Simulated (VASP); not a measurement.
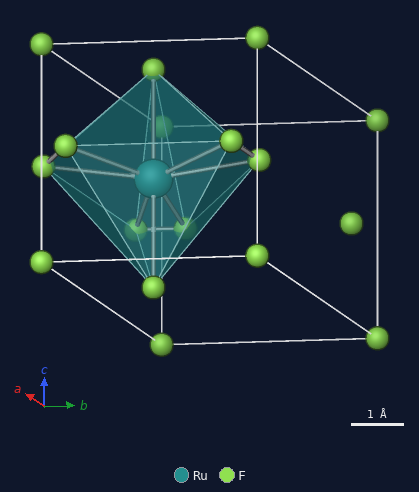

Figure 1. The input geometry (polyhedral view of the cell of the calculation, seen at an oblique angle; polyhedra are completed across the faces of the cell). An atom can appear more than once, as a periodic image.

## Geometry relaxation of RuF₅ (part 1 of 7)

The run: geometry relaxation of RuF₅ (6 atoms in the cell). Method and program: Kohn-Sham DFT of a periodic cell, PBE, VASP PAW PBE potentials, recommended, no spin polarisation (VASP 6.6.1).

The structure was built on a prototype by a generator; it need not be a known phase. The run did not end well.

INCAR:
```
PREC = Normal
ENCUT = 520
EDIFF = 1E-4
ISMEAR = 0
SIGMA = 0.15
LREAL = False
LASPH = True
NELM = 60
ALGO = Fast
ISIF = 3
LWAVE = False
LCHARG = False
GGA = PE
IBRION = 2
NSW = 24
EDIFFG = -0.08
```

KPOINTS:
```
regular mesh
0
Gamma
  4 4 3
```

POSCAR:
```
RuF5
1.0
    4.1962133600      0.0000000000      0.0000000000
   -2.0981066800      3.6340273700      0.0000000000
    0.0000000000      0.0000000000      4.7575341200
Ru F
1 5
Direct
    0.6666666700      0.3333333300      0.5000000000
    0.6666666700      0.3333333300      0.0000000000
    0.0000000000      0.0000000000      0.0000000000
    0.0772325100      0.9227674900      0.5000000000
    0.0772325100      0.1544650100      0.5000000000
    0.8455349900      0.9227674900      0.5000000000
```

Command:
```bash
cat potpaw_PBE.64/Ru_pv/POTCAR potpaw_PBE.64/F/POTCAR > POTCAR
mpirun -np 1 vasp_std > vasp.out
```

OSZICAR:
```
N       E                     dE             d eps       ncg     rms          rms(c)
DAV:   1     0.540771926225E+03    0.54077E+03   -0.30300E+04   464   0.169E+03
DAV:   2     0.589496247270E+02   -0.48182E+03   -0.46705E+03   517   0.481E+02
DAV:   3     0.333351008306E+02   -0.25615E+02   -0.25301E+02   529   0.114E+02
DAV:   4     0.329059395556E+02   -0.42916E+00   -0.42866E+00   549   0.150E+01
DAV:   5     0.328982001931E+02   -0.77394E-02   -0.77387E-02   539   0.191E+00    0.222E+01
RMM:   6     0.457635508293E+02    0.12865E+02   -0.50889E+01   494   0.409E+01    0.170E+01
RMM:   7     0.495645553362E+02    0.38010E+01   -0.96340E+00   474   0.220E+01    0.729E+00
RMM:   8     0.501221923285E+02    0.55764E+00   -0.41321E+00   524   0.123E+01    0.416E+00
RMM:   9     0.500209998160E+02   -0.10119E+00   -0.12032E+00   504   0.804E+00    0.287E+00
RMM:  10     0.501104347807E+02    0.89435E-01   -0.49921E-01   527   0.387E+00    0.222E+00
RMM:  11     0.500738856587E+02   -0.36549E-01   -0.24971E-01   509   0.246E+00    0.195E+00
RMM:  12     0.500995474443E+02    0.25662E-01   -0.53499E-02   499   0.137E+00    0.129E+00
RMM:  13     0.501025594226E+02    0.30120E-02   -0.51740E-02   520   0.108E+00    0.153E+00
RMM:  14     0.501214917910E+02    0.18932E-01   -0.21875E-02   501   0.782E-01    0.183E-01
RMM:  15     0.501204350386E+02   -0.10568E-02   -0.55448E-03   509   0.295E-01    0.278E-01
RMM:  16     0.501207737641E+02    0.33873E-03   -0.27651E-03   410   0.185E-01    0.957E-02
RMM:  17     0.501206278054E+02   -0.14596E-03   -0.13921E-03   376   0.103E-01    0.101E-01
RMM:  18     0.501206649539E+02    0.37149E-04   -0.57323E-04   313   0.677E-02
   1 F= 0.50120665E+02 E0= 0.50180831E+02  d E =0.501207E+02
       N       E                     dE             d eps       ncg     rms          rms(c)
DAV:   1    -0.114042610274E+04   -0.11905E+04   -0.22107E+04   673   0.760E+02    0.101E+03
RMM:   2     0.273006786983E+03    0.14134E+04   -0.12828E+03   630   0.269E+02    0.626E+02
RMM:   3     0.115369872073E+04    0.88069E+03   -0.10262E+03   784   0.316E+02    0.951E+02
RMM:   4     0.111566340287E+04   -0.38035E+02   -0.50893E+02   698   0.155E+02    0.647E+02
RMM:   5     0.112607085135E+04    0.10407E+02   -0.10153E+02   783   0.108E+02    0.920E+02
RMM:   6     0.111842293442E+04   -0.76479E+01   -0.12078E+02   834   0.728E+01    0.871E+02
RMM:   7     0.119439317924E+04    0.75970E+02   -0.47814E+02   763   0.127E+02    0.725E+02
RMM:   8     0.120741114387E+04    0.13018E+02   -0.15253E+02   789   0.663E+01    0.695E+02
RMM:   9     0.121313727803E+04    0.57261E+01   -0.15172E+02   810   0.603E+01    0.374E+02
RMM:  10     0.121000782583E+04   -0.31295E+01   -0.10283E+02   823   0.541E+01    0.160E+02
RMM:  11     0.120446599045E+04   -0.55418E+01   -0.77662E+01   831   0.513E+01    0.317E+01
RMM:  12     0.119959898761E+04   -0.48670E+01   -0.56559E+01   846   0.466E+01    0.209E+01
RMM:  13     0.119650068403E+04   -0.30983E+01   -0.35247E+01   846   0.419E+01    0.300E+01
RMM:  14     0.119495672712E+04   -0.15440E+01   -0.24959E+01   843   0.382E+01    0.645E+00
RMM:  15     0.119410373069E+04   -0.85300E+00   -0.13232E+01   846   0.353E+01    0.401E+00
RMM:  16     0.119351443353E+04   -0.58930E+00   -0.12837E+01   846   0.329E+01    0.105E+01
RMM:  17     0.119340551009E+04   -0.10892E+00   -0.49204E+00   848   0.309E+01    0.997E+00
RMM:  18     0.119254752362E+04   -0.85799E+00   -0.15542E+01   830   0.296E+01    0.565E+00
RMM:  19     0.119301084436E+04    0.46332E+00    0.61689E+00   842   0.284E+01    0.198E+00
RMM:  20     0.119238767378E+04   -0.62317E+00   -0.65440E+00   844   0.275E+01    0.229E+00
RMM:  21     0.119205581105E+04   -0.33186E+00   -0.46345E+00   841   0.264E+01    0.303E+00
RMM:  22     0.119142193987E+04   -0.63387E+00   -0.64786E+00   840   0.256E+01    0.295E+00
RMM:  23     0.119093602815E+04   -0.48591E+00   -0.48578E+00   842   0.249E+01    0.304E+00
RMM:  24     0.119022214541E+04   -0.71388E+00   -0.83351E+00   835   0.242E+01    0.248E+00
RMM:  25     0.118975658234E+04   -0.46556E+00   -0.45417E+00   840   0.236E+01    0.211E+00
RMM:  26     0.118904100520E+04   -0.71558E+00   -0.77514E+00   841   0.231E+01    0.163E+00
RMM:  27     0.118859534576E+04   -0.44566E+00   -0.55170E+00   841   0.224E+01    0.161E+00
RMM:  28     0.118811885034E+04   -0.47650E+00   -0.47639E+00   838   0.219E+01    0.173E+00
RMM:  29     0.118771456931E+04   -0.40428E+00   -0.38466E+00   837   0.215E+01    0.192E+00
RMM:  30     0.118727185631E+04   -0.44271E+00   -0.46107E+00   838   0.211E+01    0.205E+00
RMM:  31     0.118693396215E+04   -0.33789E+00   -0.33533E+00   832   0.207E+01    0.217E+00
RMM:  32     0.118658370093E+04   -0.35026E+00   -0.37412E+00   838   0.204E+01    0.226E+00
RMM:  33     0.118635079415E+04   -0.23291E+00   -0.25449E+00   838   0.200E+01    0.233E+00
RMM:  34     0.118608109577E+04   -0.26970E+00   -0.27783E+00   835   0.198E+01    0.246E+00
RMM:  35     0.118590665488E+04   -0.17444E+00   -0.21762E+00   838   0.194E+01    0.255E+00
RMM:  36     0.118567926174E+04   -0.22739E+00   -0.23267E+00   835   0.192E+01    0.266E+00
RMM:  37     0.118547372669E+04   -0.20554E+00   -0.20742E+00   835   0.189E+01    0.279E+00
RMM:  38     0.118527280724E+04   -0.20092E+00   -0.22588E+00   837   0.187E+01    0.289E+00
RMM:  39     0.118508965483E+04   -0.18315E+00   -0.19407E+00   836   0.184E+01    0.301E+00
RMM:  40     0.118488987696E+04   -0.19978E+00   -0.19717E+00   836   0.182E+01    0.314E+00
RMM:  41     0.118472325219E+04   -0.16662E+00   -0.17371E+00   836   0.180E+01    0.326E+00
RMM:  42     0.118456328814E+04   -0.15996E+00   -0.16318E+00   835   0.178E+01    0.338E+00
RMM:  43     0.118442280721E+04   -0.14048E+00   -0.14353E+00   835   0.176E+01    0.350E+00
RMM:  44     0.118428395694E+04   -0.13885E+00   -0.14089E+00   834   0.174E+01    0.362E+00
RMM:  45     0.118416084768E+04   -0.12311E+00   -0.12121E+00   835   0.172E+01    0.375E+00
RMM:  46     0.118404539920E+04   -0.11545E+00   -0.11747E+00   834   0.170E+01    0.387E+00
RMM:  47     0.118398739656E+04   -0.58003E-01   -0.10004E+00   836   0.168E+01    0.398E+00
RMM:  48     0.118387883204E+04   -0.10856E+00   -0.92519E-01   837   0.167E+01    0.409E+00
RMM:  49     0.118378333300E+04   -0.95499E-01   -0.89579E-01   836   0.165E+01    0.422E+00
RMM:  50     0.118370428736E+04   -0.79046E-01   -0.82636E-01   835   0.164E+01    0.432E+00
RMM:  51     0.118362736257E+04   -0.76925E-01   -0.77683E-01   835   0.162E+01    0.443E+00
RMM:  52     0.118359593923E+04   -0.31423E-01   -0.62327E-01   838   0.161E+01    0.452E+00
RMM:  53     0.118351351723E+04   -0.82422E-01   -0.70969E-01   837   0.159E+01    0.464E+00
RMM:  54     0.118343871647E+04   -0.74801E-01   -0.65344E-01   838   0.158E+01    0.474E+00
RMM:  55     0.118337912457E+04   -0.59592E-01   -0.66161E-01   835   0.157E+01    0.485E+00
RMM:  56     0.118332071721E+04   -0.58407E-01   -0.57542E-01   836   0.156E+01    0.495E+00
RMM:  57     0.118325001811E+04   -0.70699E-01   -0.62640E-01   834   0.154E+01    0.508E+00
RMM:  58     0.118318668792E+04   -0.63330E-01   -0.57414E-01   838   0.153E+01    0.517E+00
RMM:  59     0.118313751156E+04   -0.49176E-01   -0.57028E-01   835   0.152E+01    0.529E+00
RMM:  60     0.118308276965E+04   -0.54742E-01   -0.50130E-01   835   0.151E+01
   2 F= 0.11830828E+04 E0= 0.11830881E+04  d E =0.113296E+04
       N       E                     dE             d eps       ncg     rms          rms(c)
DAV:   1    -0.135325288335E+04   -0.25364E+04   -0.13407E+04   928   0.270E+02    0.153E+02
RMM:   2     0.621070002413E+03    0.19743E+04   -0.17593E+03   707   0.313E+02    0.831E+01
RMM:   3     0.188508285298E+04    0.12640E+04   -0.10707E+03   749   0.347E+02    0.259E+01
RMM:   4     0.214383375682E+04    0.25875E+03   -0.14668E+02   789   0.265E+02    0.190E+01
RMM:   5     0.222897502756E+04    0.85141E+02    0.37127E+00   818   0.219E+02    0.677E+00
RMM:   6     0.222614177144E+04   -0.28333E+01   -0.90248E+01   838   0.178E+02    0.375E+00
RMM:   7     0.222123525776E+04   -0.49065E+01   -0.66935E+01   855   0.161E+02    0.246E+00
RMM:   8     0.221910968010E+04   -0.21256E+01   -0.37360E+01   861   0.146E+02    0.183E+00
RMM:   9     0.221806407207E+04   -0.10456E+01   -0.20199E+01   862   0.136E+02    0.116E+00
RMM:  10     0.221477004398E+04   -0.32940E+01   -0.38843E+01   862   0.127E+02    0.164E+00
RMM:  11     0.220861666103E+04   -0.61534E+01   -0.61225E+01   862   0.122E+02    0.348E+00
RMM:  12     0.220811042239E+04   -0.50624E+00   -0.22918E+01   862   0.115E+02    0.195E+00
RMM:  13     0.220530174746E+04   -0.28087E+01   -0.32084E+01   862   0.110E+02    0.251E+00
RMM:  14     0.220239997932E+04   -0.29018E+01   -0.31473E+01   862   0.106E+02    0.367E+00
RMM:  15     0.219963182840E+04   -0.27682E+01   -0.31464E+01   862   0.103E+02    0.442E+00
RMM:  16     0.219670158321E+04   -0.29302E+01   -0.32289E+01   860   0.993E+01    0.541E+00
RMM:  17     0.219366853661E+04   -0.30330E+01   -0.33976E+01   862   0.964E+01    0.603E+00
RMM:  18     0.219000481167E+04   -0.36637E+01   -0.36110E+01   862   0.937E+01    0.741E+00
RMM:  19     0.218557090643E+04   -0.44339E+01   -0.41447E+01   861   0.915E+01    0.870E+00
RMM:  20     0.218368413874E+04   -0.18868E+01   -0.30001E+01   862   0.887E+01    0.863E+00
RMM:  21     0.218067523698E+04   -0.30089E+01   -0.32035E+01   860   0.865E+01    0.933E+00
RMM:  22     0.217758937676E+04   -0.30859E+01   -0.31707E+01   862   0.844E+01    0.101E+01
RMM:  23     0.217466461897E+04   -0.29248E+01   -0.30748E+01   862   0.826E+01    0.109E+01
RMM:  24     0.217204526935E+04   -0.26193E+01   -0.28524E+01   862   0.807E+01    0.115E+01
RMM:  25     0.216931086783E+04   -0.27344E+01   -0.28527E+01   862   0.791E+01    0.122E+01
RMM:  26     0.216667182487E+04   -0.26390E+01   -0.27056E+01   857   0.775E+01    0.129E+01
RMM:  27     0.216409287446E+04   -0.25790E+01   -0.25498E+01   859   0.761E+01    0.136E+01
RMM:  28     0.216151402624E+04   -0.25788E+01   -0.24324E+01   862   0.747E+01    0.143E+01
RMM:  29     0.215916212668E+04   -0.23519E+01   -0.23109E+01   860   0.735E+01    0.150E+01
RMM:  30     0.215705103520E+04   -0.21111E+01   -0.21483E+01   862   0.722E+01    0.155E+01
RMM:  31     0.215566674198E+04   -0.13843E+01   -0.17650E+01   858   0.709E+01    0.158E+01
RMM:  32     0.215400605158E+04   -0.16607E+01   -0.17584E+01   858   0.697E+01    0.162E+01
RMM:  33     0.215233726947E+04   -0.16688E+01   -0.16824E+01   858   0.687E+01    0.166E+01
RMM:  34     0.215077978609E+04   -0.15575E+01   -0.15645E+01   861   0.676E+01    0.170E+01
RMM:  35     0.214944349618E+04   -0.13363E+01   -0.13592E+01   859   0.666E+01    0.174E+01
RMM:  36     0.214823149134E+04   -0.12120E+01   -0.12615E+01   859   0.656E+01    0.178E+01
RMM:  37     0.214706898786E+04   -0.11625E+01   -0.11487E+01   857   0.647E+01    0.182E+01
RMM:  38     0.214608613768E+04   -0.98285E+00   -0.10616E+01   861   0.638E+01    0.185E+01
RMM:  39     0.214514593479E+04   -0.94020E+00   -0.96666E+00   858   0.629E+01    0.188E+01
RMM:  40     0.214429386752E+04   -0.85207E+00   -0.91364E+00   859   0.621E+01    0.190E+01
RMM:  41     0.214354814054E+04   -0.74573E+00   -0.81870E+00   859   0.613E+01    0.193E+01
RMM:  42     0.214280681983E+04   -0.74132E+00   -0.80446E+00   858   0.605E+01    0.196E+01
RMM:  43     0.214217526987E+04   -0.63155E+00   -0.70510E+00   858   0.598E+01    0.198E+01
RMM:  44     0.214151755592E+04   -0.65771E+00   -0.70305E+00   852   0.591E+01    0.201E+01
RMM:  45     0.214107068666E+04   -0.44687E+00   -0.60362E+00   855   0.584E+01    0.203E+01
RMM:  46     0.214048703244E+04   -0.58365E+00   -0.62666E+00   852   0.578E+01    0.205E+01
RMM:  47     0.213903340716E+04   -0.14536E+01   -0.86697E+00   851   0.572E+01    0.211E+01
RMM:  48     0.213827809875E+04   -0.75531E+00   -0.75792E+00   850   0.566E+01    0.214E+01
RMM:  49     0.213788906058E+04   -0.38904E+00   -0.59889E+00   844   0.560E+01    0.216E+01
RMM:  50     0.213732217043E+04   -0.56689E+00   -0.59630E+00   847   0.554E+01    0.218E+01
RMM:  51     0.213684730019E+04   -0.47487E+00   -0.52615E+00   849   0.548E+01    0.221E+01
RMM:  52     0.213677946769E+04   -0.67832E-01   -0.37639E+00   841   0.543E+01    0.222E+01
RMM:  53     0.213851769006E+04    0.17382E+01    0.11295E+00   839   0.536E+01    0.219E+01
RMM:  54     0.213927684860E+04    0.75916E+00    0.97000E-01   843   0.530E+01    0.219E+01
RMM:  55     0.213992068135E+04    0.64383E+00    0.13086E+00   841   0.525E+01    0.219E+01
RMM:  56     0.214023986265E+04    0.31918E+00    0.50729E-01   839   0.520E+01    0.220E+01
RMM:  57     0.214124979573E+04    0.10099E+01    0.15051E+00   842   0.515E+01    0.220E+01
RMM:  58     0.214121672589E+04   -0.33070E-01    0.53117E-02   837   0.510E+01    0.221E+01
RMM:  59     0.214256197742E+04    0.13453E+01    0.11640E+00   836   0.505E+01    0.218E+01
RMM:  60     0.214333661600E+04    0.77464E+00    0.11617E+00   848   0.500E+01
   3 F= 0.21433366E+04 E0= 0.21433432E+04  d E =0.209322E+04
       N       E                     dE             d eps       ncg     rms          rms(c)
DAV:   1    -0.364535292768E+04   -0.57879E+04   -0.50838E+04   928   0.326E+02    0.728E+02
RMM:   2    -0.109805909236E+04    0.25473E+04   -0.24004E+03   679   0.358E+02    0.382E+02
RMM:   3     0.120702729878E+04    0.23051E+04   -0.65736E+02   717   0.226E+02    0.343E+02
RMM:   4     0.121802762983E+04    0.11000E+02   -0.26937E+02   763   0.119E+02    0.215E+02
RMM:   5     0.228713500681E+04    0.10691E+04   -0.47292E+02   823   0.202E+02    0.734E+02
RMM:   6     0.248205252294E+04    0.19492E+03   -0.26406E+02   855   0.178E+02    0.546E+02
RMM:   7     0.252834058154E+04    0.46288E+02   -0.32097E+02   855   0.182E+02    0.823E+01
RMM:   8     0.254209968392E+04    0.13759E+02   -0.28754E+02   855   0.181E+02    0.746E+01
RMM:   9     0.256299970853E+04    0.20900E+02   -0.13886E+02   829   0.152E+02    0.123E+02
RMM:  10     0.255396501185E+04   -0.90347E+01   -0.93108E+01   860   0.129E+02    0.105E+02
RMM:  11     0.254499821894E+04   -0.89668E+01   -0.79218E+01   860   0.116E+02    0.769E+01
RMM:  12     0.254126024052E+04   -0.37380E+01   -0.51921E+01   862   0.113E+02    0.435E+01
RMM:  13     0.253598012616E+04   -0.52801E+01   -0.50568E+01   864   0.107E+02    0.298E+01
RMM:  14     0.253167862247E+04   -0.43015E+01   -0.39324E+01   862   0.103E+02    0.501E+01
RMM:  15     0.252822059748E+04   -0.34580E+01   -0.34802E+01   859   0.996E+01    0.772E+01
RMM:  16     0.252728361419E+04   -0.93698E+00   -0.16509E+01   860   0.955E+01    0.738E+01
RMM:  17     0.252600282344E+04   -0.12808E+01   -0.13597E+01   860   0.923E+01    0.736E+01
RMM:  18     0.252585725352E+04   -0.14557E+00   -0.57104E+00   852   0.895E+01    0.617E+01
RMM:  19     0.252432010614E+04   -0.15371E+01   -0.87631E+00   858   0.869E+01    0.494E+01
RMM:  20     0.252156942423E+04   -0.27507E+01   -0.10447E+01   862   0.852E+01    0.352E+01
RMM:  21     0.251410384977E+04   -0.74656E+01   -0.32330E+01   861   0.847E+01    0.310E+01
RMM:  22     0.251319390123E+04   -0.90995E+00   -0.51413E+00   860   0.828E+01    0.345E+01
RMM:  23     0.251180778180E+04   -0.13861E+01   -0.42879E+00   860   0.808E+01    0.371E+01
RMM:  24     0.251363165054E+04    0.18239E+01    0.97697E+00   860   0.788E+01    0.413E+01
RMM:  25     0.251441977494E+04    0.78812E+00    0.82978E+00   859   0.770E+01    0.430E+01
RMM:  26     0.251440184479E+04   -0.17930E-01    0.56087E+00   859   0.754E+01    0.459E+01
RMM:  27     0.251544080030E+04    0.10390E+01    0.72502E+00   858   0.737E+01    0.480E+01
RMM:  28     0.251540176519E+04   -0.39035E-01    0.36773E+00   860   0.722E+01    0.504E+01
RMM:  29     0.251597945386E+04    0.57769E+00    0.43365E+00   859   0.707E+01    0.524E+01
RMM:  30     0.251707673869E+04    0.10973E+01    0.58951E+00   858   0.694E+01    0.542E+01
RMM:  31     0.251769735149E+04    0.62061E+00    0.35666E+00   856   0.680E+01    0.551E+01
RMM:  32     0.251795007741E+04    0.25273E+00    0.20818E+00   858   0.667E+01    0.565E+01
RMM:  33     0.251781392674E+04   -0.13615E+00    0.18536E-01   856   0.655E+01    0.575E+01
RMM:  34     0.251781328330E+04   -0.64344E-03    0.45044E-01   859   0.643E+01    0.587E+01
RMM:  35     0.251850252736E+04    0.68924E+00    0.24391E+00   854   0.632E+01    0.584E+01
RMM:  36     0.251849649285E+04   -0.60345E-02    0.14977E-01   857   0.621E+01    0.591E+01
RMM:  37     0.251865653294E+04    0.16004E+00    0.41991E+00   854   0.610E+01    0.597E+01
RMM:  38     0.251715545491E+04   -0.15011E+01   -0.29665E+00   857   0.599E+01    0.618E+01
RMM:  39     0.251526161851E+04   -0.18938E+01   -0.34499E+00   857   0.590E+01    0.639E+01
RMM:  40     0.251596653747E+04    0.70492E+00    0.12286E+00   854   0.581E+01    0.641E+01
RMM:  41     0.251358679873E+04   -0.23797E+01   -0.46113E+00   858   0.575E+01    0.656E+01
RMM:  42     0.251177530865E+04   -0.18115E+01   -0.67814E+00   853   0.568E+01    0.670E+01
RMM:  43     0.251040249447E+04   -0.13728E+01   -0.42050E+00   855   0.561E+01    0.686E+01
RMM:  44     0.251033221993E+04   -0.70275E-01   -0.22355E+00   848   0.553E+01    0.696E+01
RMM:  45     0.250802626195E+04   -0.23060E+01   -0.56002E+00   858   0.548E+01    0.712E+01
RMM:  46     0.251377521492E+04    0.57490E+01    0.94698E+00   855   0.537E+01    0.701E+01
RMM:  47     0.250841539585E+04   -0.53598E+01   -0.47977E+00   846   0.534E+01    0.750E+01
RMM:  48     0.250780556225E+04   -0.60983E+00   -0.26517E+00   860   0.527E+01    0.756E+01
```

Timing: the PBE cell relaxation behind this (6 atoms in its input) lasted 24 min of wall time on one MPI rank of Intel Xeon Platinum 8488C (Sapphire Rapids). The host was shared, so the time is rough.
